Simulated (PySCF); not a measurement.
## Run report: SiH2S, frequency calculation

The run: frequency calculation of SiH2S. Method and program: RKS PBE0-D4/def2-TZVP, density fitting (PySCF 2.14.0).

The geometry comes from this level: PBE0-D4/def2-TZVP.

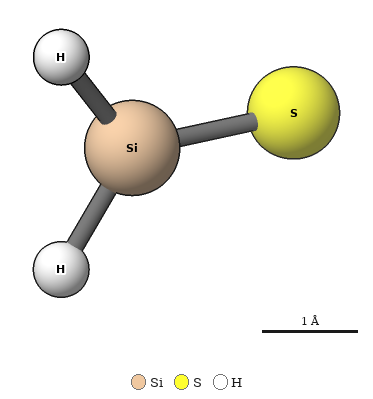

*The input geometry (ball-and-stick view, seen at a tilt).*

Bond lengths as drawn: H–Si 1.49 Å and S–Si 1.94 Å.

Input
```python
import json, numpy as np
from pyscf import gto, scf, dft, mp, cc
EV, BOHR = 27.211386245988, 0.529177210903
mol = gto.M(atom="""
Si 0.654605 0.217537 0.675015
S 1.961321 -1.191665 0.425034
H -0.517372 0.141238 1.584105
H 0.676655 1.533039 -0.013958
""", basis="def2-tzvp", charge=0, spin=0, max_memory=7225, verbose=0)
def mean_field(mol, dm=None):
    mf = dft.RKS(mol, xc="pbe0").density_fit()
    mf.conv_tol = 1e-9; mf.grids.level = 4
    mf.kernel(dm0=dm)
    if not mf.converged: mf = mf.newton().run(mf.mo_coeff, mf.mo_occ)
    assert mf.converged
    return mf
def d4(mol):
    from pyscf.dispersion.dftd4 import DFTD4Dispersion
    real = gto.M(atom=[(mol.atom_pure_symbol(i), mol.atom_coord(i)) for i in range(4)], unit='B', charge=mol.charge, spin=None, basis='def2-svp', verbose=0)
    r = DFTD4Dispersion(real, xc="pbe0", atm=True).get_dispersion(grad=True); return r["energy"], r["gradient"]
def energy_and_gradient(mol, dm=None):
    mf = mean_field(mol, dm); e, g = d4(mol)
    return mf, (mf.e_tot + e) * EV, (mf.nuc_grad_method().kernel()[:4] + g) * EV / BOHR
out = {}
from pyscf.hessian import thermo
mf = mean_field(mol); n = mol.natm; h = mf.Hessian().kernel(); x0 = mol.atom_coords()
for i in range(n):
    for a in range(3):
        g = []
        for s in (1, -1):
            x = x0.copy(); x[i, a] += s * 0.005; g.append(d4(mol.set_geom_(x, unit='B', inplace=False))[1])
        h[i, :, a, :] += (g[0] - g[1]) / 0.01
for i in range(n): h[i, i] -= h[i].sum(0)  # translational sum rule: the analytic Hessian lacks the grid's response
w = thermo.harmonic_analysis(mol, h, imaginary_freq=False)['freq_wavenumber']; r = w[w > 0] * 1.239842e-4; T = [298.15, 498.15, 698.15, 898.15]
print("Vibrations: " + " ".join(f"{a:.2f}" for a in w) + f" cm⁻¹, zero-point energy {r.sum() / 2:.6f} eV")
A = [r.sum() / 2 + 8.617333e-5 * t * np.log(1 - np.exp(-r / 8.617333e-5 / t)).sum() for t in T]
out.update(energy=(mf.e_tot + d4(mol)[0]) * EV, converged=True, hessian=(h.transpose(0, 2, 1, 3).reshape(3 * n, -1) * EV / BOHR**2).round(5).tolist(), temperatures=T, free_energy=A)
out['s2'] = mf.spin_square()[0]; out['nelec'] = mol.nelec
print(f"Total energy {out['energy']:.6f} eV, <S^2> {out['s2']:.4f}")
json.dump(out, open("out.json", "w"), default=float)
```

Run on 4 threads of Oxide Virtual Turin-like, 27 GiB of memory available, shared host.

Launch command:
```bash
OMP_NUM_THREADS=4 python run.py
```

Output
```
Vibrations: 618.58 641.45 738.50 1002.61 2220.97 2233.09 cm⁻¹, zero-point energy 0.462164 eV
Total energy -18738.908197 eV, <S^2> 0.0000
```

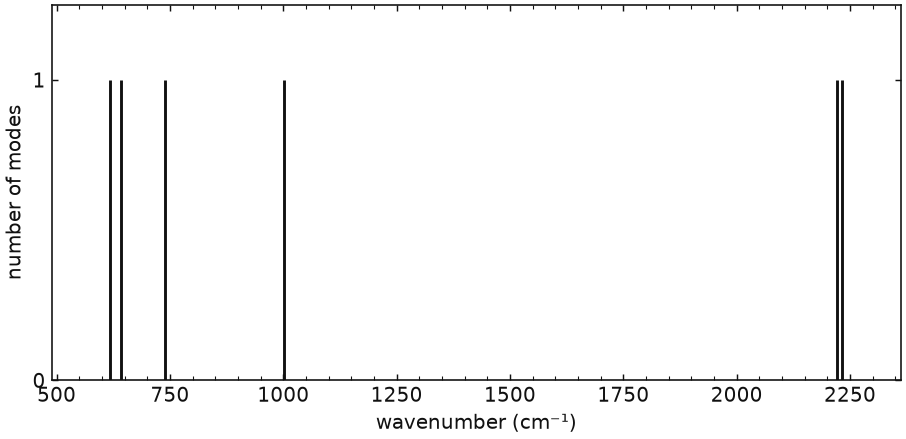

*Harmonic vibrational wavenumbers from the force constants; neighbouring modes closer than 7 cm⁻¹ are counted in one stick.*

6 modes from 619 to 2233 cm⁻¹, none imaginary.

Summary

| quantity | value |
| --- | --- |
| outcome | converged |
| total energy | −18738.9082 eV |
| wall time | 17 s (CPU time 59 s) |
| peak memory | 1.2 GiB |
